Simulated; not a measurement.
**Cl₂H₂OSi···H₂···H₂O: density, localisation and related maps**

```
atom    x (Å)    y (Å)    z (Å)
  Si  -0.2023   0.9161  -1.6631
   H  -1.5373  -1.5846   1.5639
  Cl   1.1996  -0.4212  -2.3476
  Cl  -1.8849  -0.1859  -1.2464
   H  -0.5192   1.8740  -2.7290
   H   1.7825  -0.7241   1.0139
   O   0.3288   1.7002  -0.3662
   H  -1.3641  -1.8409   2.2455
   O   1.1446  -0.1554   1.4545
   H   0.6447   1.1473   0.3793
   H   0.4075  -0.7255   1.6952
```

The product side of a reaction path; geometry: PBE0-D4/def2-TZVP.

Theory: RKS PBE0-D4/def2-TZVPP.

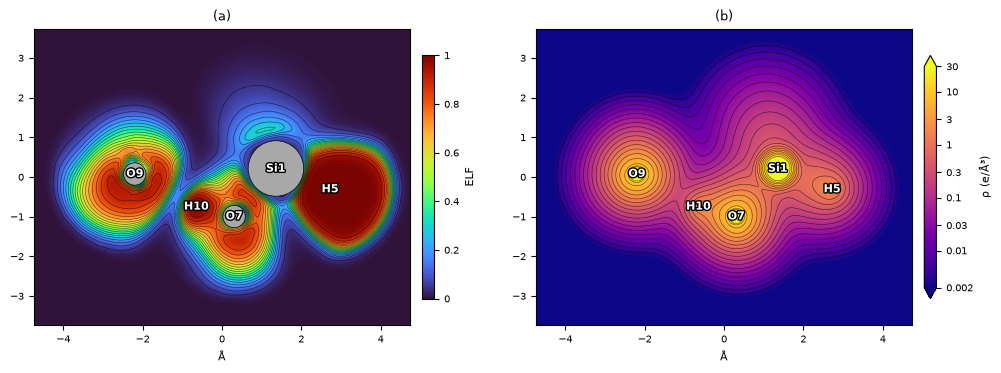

Figure 1. (a) ELF; (b) total electron density on the plane of atoms Si1, O7 and H10. Grey discs cover the atomic cores in the ELF map.

> What do the fields say about this system?

Atoms in the plane: Si, H and O.
O9···H10 (1.76 Å): the density falls to about 0.27 e/Å³ on the way; the ELF dips to about 0.15 between them: a closed-shell contact with the geometry of a hydrogen bond.
Si–O (1.61 Å): ρ is about 1.3 e/Å³ halfway; the ELF peaks at about 0.85 between the atoms, as expected for a polar covalent bond.
O–H (0.98 Å): the density is about 3.7 e/Å³ at the midpoint; the ELF climbs to about 1 towards the hydrogen, as it does in any bond to H (a covalent bond by its length).
Si–H (1.47 Å): ρ at the midpoint is about 0.87 e/Å³; the ELF climbs to about 1 towards the hydrogen.
The ELF also peaks beside O7 and O9, away from the bonds: lone-pair regions.

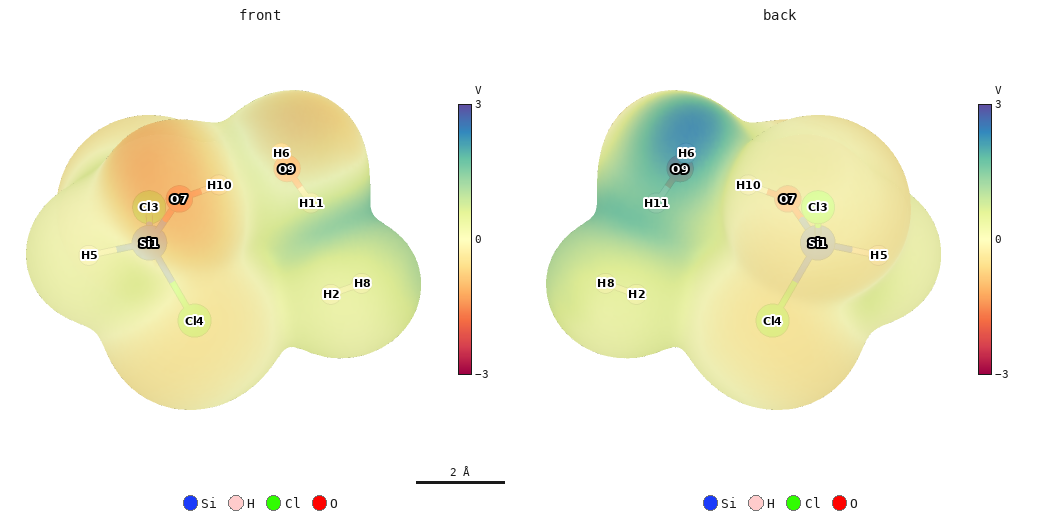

Figure 2. The electrostatic potential painted on the density surface at 0.001 e/bohr³, seen from the front and from behind; red is negative and blue positive.

> Which sites attract a positive test charge, and which a negative one?

A positive charge is drawn to the negative regions and a negative charge to the positive ones. The most negative region (about −1.1 V) lies over O7, the most positive (about +2.3 V) over H6. O7 is a likely acceptor of a hydrogen bond.

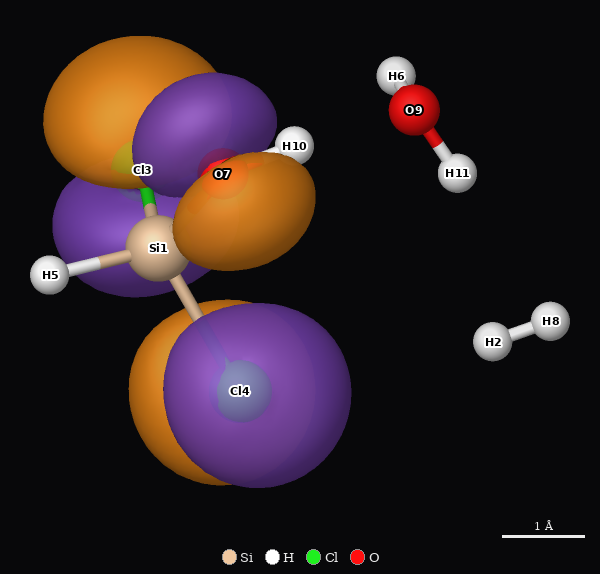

Figure 3. The HOMO at ±0.08 Å⁻³ᐟ² (orange and purple are the two phases), seen at a tilt.

> Describe this orbital and give its energy.

By Hirshfeld shares it lies mainly on Cl3 (about 40 %), Cl4 (about 40 %) and O7 (about 20 %); largely a combination of lone pairs on Cl3, Cl4 and O7. Its energy is −8.99 eV.

Run time: the PBE0-D4/def2-TZVPP run behind this (11 atoms in its input) took 2.4 s on 8 threads of Arm Neoverse V2. The command was `dft run in.yaml --threads 8 --pin off --events-out ev --progress --plain --max-ram 19148MiB`. The host was shared with other jobs. The program was a development build.
